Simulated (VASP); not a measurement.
# Electron bands of 1T-TiS₂ monolayer, by element

1T-TiS₂ monolayer, a = 3.403 Å in the plane. An r²SCAN calculation by VASP (a plane-wave cutoff of 350 eV and 12 × 12 × 1 k-points). The size of the dots shows how much of each state lies on each element, as shares of the weight projected on atoms.

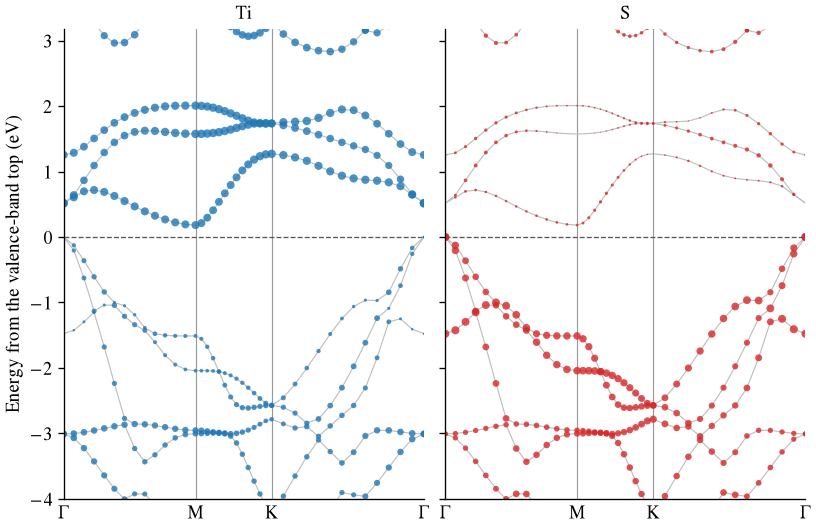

At the valence-band top, at Γ, 91 % of the weight lies on S and 9 % on Ti. At the conduction-band bottom, at M, 90 % of the weight lies on Ti and 10 % on S. On the lines shown, the highest filled state is at Γ, the lowest empty one at M. That makes an indirect gap of 0.18 eV. Vertical transitions start at 0.52 eV, at Γ.

Measured cost: 1.9 min on 4 MPI ranks of AMD EPYC 7R43 (Zen 3), shared host (VASP, SCF and bands, r2SCAN+rVV10, TiS2, 3 atoms, k-mesh 12×12×1, cutoff 350 eV).
